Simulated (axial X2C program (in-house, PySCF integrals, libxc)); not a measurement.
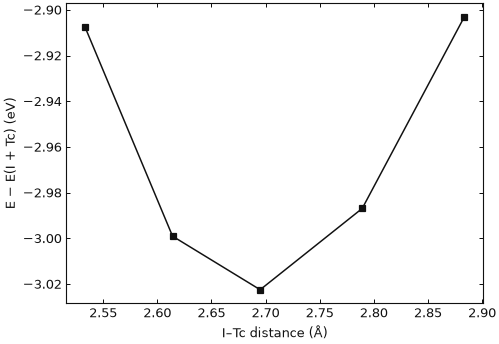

**Figure 1.** Energy at 5 bond lengths, for one set of occupations held fixed; the line joins the points. A polynomial of degree 3 through 5 points gives rₑ = 2.688 Å, ωₑ = 196.7 cm⁻¹ and Bₑ = 0.04197 cm⁻¹. The minimum lies 3.02 eV below I + Tc, each computed as one determinant at the same level.

Relativistic diatomic calculation for ITc

ITc, single determinant with M_S = 3 and |Λ| = 0. Computed at this level: PBE0, spin-free X2C-1e, I dyall-cv3z, Tc dyall-cv3z (cores contracted) (axial X2C program (in-house, PySCF integrals, libxc)).

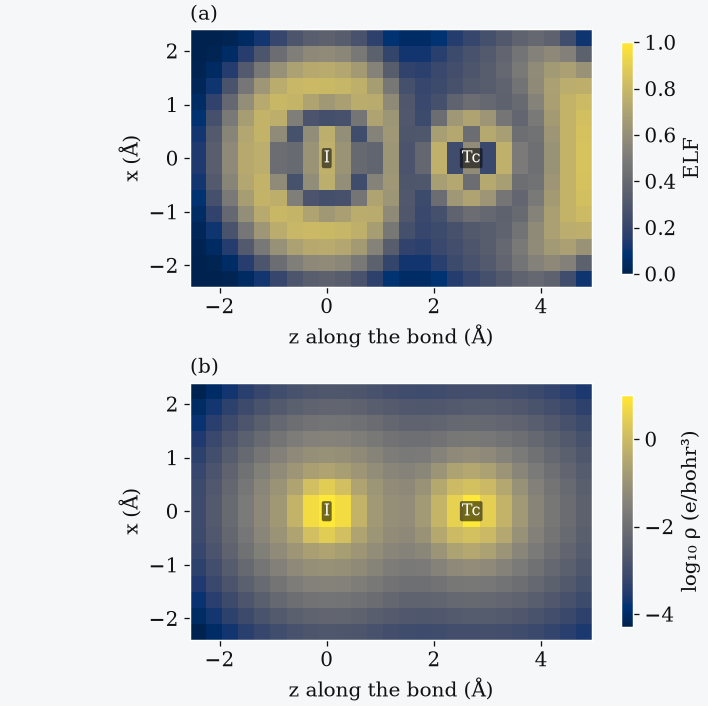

**Figure 2.** (a) electron localisation function; (b) electron density on a logarithmic scale, in a plane that holds the axis, at 2.69 Å, on points 0.3 Å apart (one half computed, the other mirrored); the structure near the nuclei is finer than these points.

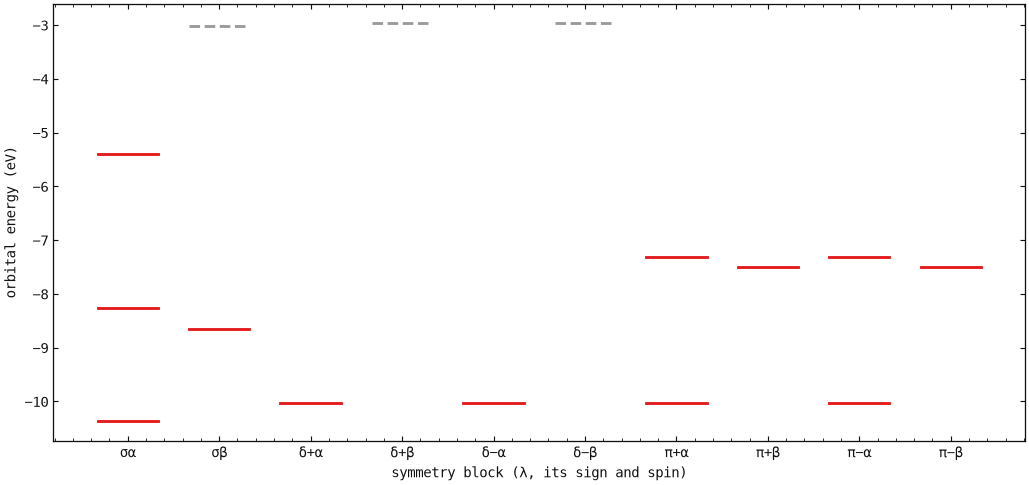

**Figure 3.** Orbital energies near the frontier at 2.69 Å, filled (solid) and empty (dashed); a label such as π−α means λ = −1 and α spin. The highest filled orbital (σα; 46 % Tc s, 29 % Tc p) lies at −5.39 eV, the lowest empty one (σβ; 62 % Tc d, 33 % Tc s) at −3.02 eV.

Input and output of the run follow.

### Input
```
{"zs": [53, 43], "q": 0, "bas": ["dyall-cv3z", "dyall-cv3z"], "levels": ["PBE0", "HF", "B97-3"], "cc": true, "r0": 2.61, "thr": -2.0, "nmax": 90, "npts": 10, "nst": 2, "ntry": 6}
```

The line is the task of a batch: nuclear charges, charge, bases, the levels to run, a first guess of the distance and further settings. This report covers PBE0 without spin-orbit coupling. The log is that of the reference distance 2.695 Å, started from orbitals converged before.

The run was one of a batch that the task file lists, launched with:
```bash
python <driver script> task.json out
```

### The program's output
```
spin-free X2C-1e  PBE0
basis functions 274  fitting functions 1300  grid points 5806
iter        total energy     max residual
   1     -11400.445169003     6.59e-05
   2     -11400.445169024     5.03e-05
   3     -11400.445169047     1.18e-05
   4     -11400.445169048     3.62e-06
converged
one-electron -16555.71501838  Coulomb 5020.17519724  exact exchange -76.96409325  xc functional -235.43471057  nuclear repulsion 447.49345591
```

### The points of the curve

| R (Å) | E (hartree) | dipole (D; origin at the first atom, positive when the second is positive) | highest filled (eV) | lowest empty (eV) |
| --- | --- | --- | --- | --- |
| 2.533 | −11400.440947 | 1.24 | −5.09 | −2.96 |
| 2.614 | −11400.444308 | 1.76 | −5.24 | −2.98 |
| 2.695 | −11400.445169 | 2.29 | −5.39 | −3.02 |
| 2.789 | −11400.443861 | 2.90 | −5.55 | −3.08 |
| 2.884 | −11400.440780 | 3.51 | −5.70 | −3.18 |

### Summary

| quantity | value |
| --- | --- |
| outcome | converged |
| bond length rₑ | 2.688 Å |
| ωₑ | 196.7 cm⁻¹ |
| energy at the minimum | −11400.44518 hartree |
| depth below the fragments | 3.02 eV |
| largest ⟨S²⟩ along the curve | 12.01 |
| hardware | 1 thread of Arm Neoverse V1, 24 GiB of memory available, shared host |
| wall time | 11 s |
| peak memory | 1 GiB |

### Notes

Limits: 5 of the 10 points asked for were kept.
